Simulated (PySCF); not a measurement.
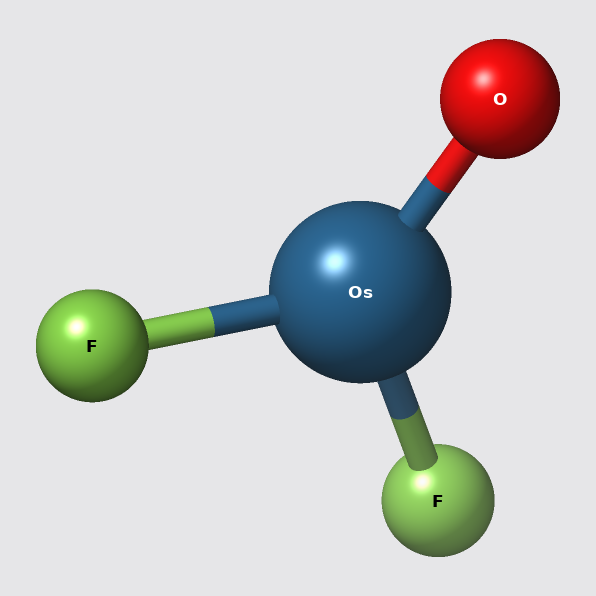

The species is neutral and a spin singlet. The computed structure is the end point of a PBE0/def2-SVP with core potentials optimisation. Other spin states may lie lower.

**Give the formula.**

OsOF2, 4 atoms: 1 osmium, 1 oxygen and 2 fluorine.

**How many bonds of each kind are drawn?**

2 F–Os, 1 O–Os. Sticks follow a distance rule.

Time and hardware: the run behind this (4 atoms in its input) took 83 s of wall time on 2 threads (processor not recorded).
